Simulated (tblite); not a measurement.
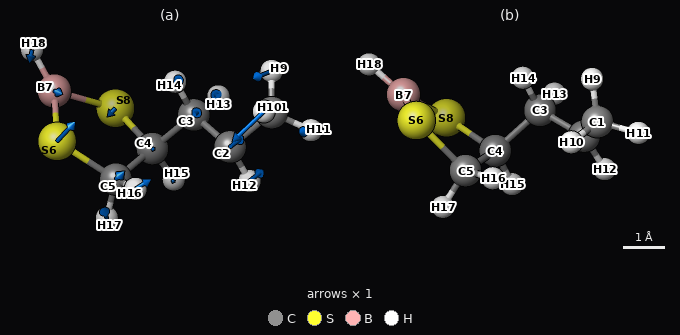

The structure of C$_{5}$H$_{10}$BS$_{2}$ (multiplicity 2) before (left) and after (right) a relaxation, at one scale. The blue arrows give the displacements, at their true length.

Style: ball-and-stick. Shown at a tilt.

These are results of GFN2-xTB geometry optimisation, gas phase in tblite 0.8.0, not measurements. 

Question: What changed between the two?

Answer: After 113 geometry steps the energy has fallen by 1.015 eV. H10 moves most after the best rigid fit: 1.14 Å. By element the largest moves are H 1.14 Å, S 0.83 Å, C 0.70 Å, B 0.33 Å. Some distances before and after: B7–S8 1.880 → 1.774 Å, C4–S8 1.775 → 1.851 Å, C5–S6 1.783 → 1.840 Å, C1–C2 1.520 → 1.477 Å. Among the angles between lasting bonds that change: S6–B7–S8 102.5° → 115.7°, C1–C2–C3 112.8° → 122.2°, C1–C2–H12 110.3° → 119.4°. Cost: 0.53 s on 1 thread of AMD EPYC 9R45 96-Core Processor (shared host).
